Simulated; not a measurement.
# How the atoms of Ti₂CF₂ vibrate

A single layer of Ti₂CF₂ with a hexagonal cell, 4.8 Å from its lowest to its highest nuclei; a = 3.055 Å in the plane. The arrows show how the atoms move in one of the vibrations at the zone centre; half a period later all arrows turn round. Modes computed with PBE by linear response (a plane-wave cutoff of 420 eV and 18 × 18 × 1 k-points).

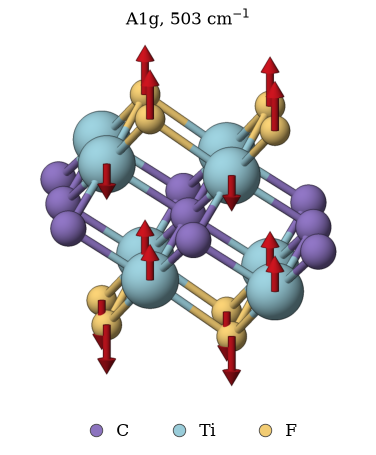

The A1g mode at 503 cm⁻¹: the C atom stays at rest and the Ti atoms and the F atoms move.

Cost of the run (DFPT phonons, PBE, Ti2CF2, 5 atoms, k-mesh 18×18×1, cutoff 420 eV): 96 s of wall time on 8 threads of Intel Xeon 6975P-C (Granite Rapids), shared host.
